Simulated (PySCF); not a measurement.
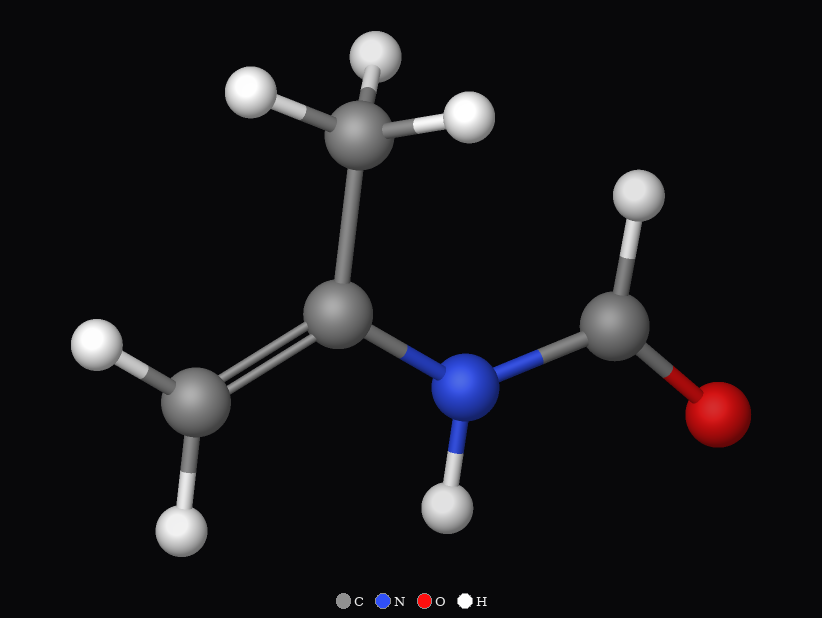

The species has charge −1 and is a spin doublet. Computed geometry: GFN2-xTB optimisation. No frequency run is at hand to confirm it as a minimum. Properties computed with UKS B3LYP, pcH-1 on C H N O, non-relativistic (PySCF 2.14.0).

What is the ⟨S²⟩ of the determinant?

0.761.

What is the isotropic g value?

2.00329.

Cost: the PySCF run behind this (13 atoms in its input) took 31 s on one thread of AMD EPYC 7B13, with a peak memory of 0.85 GiB. The host was shared, so the time is rough.
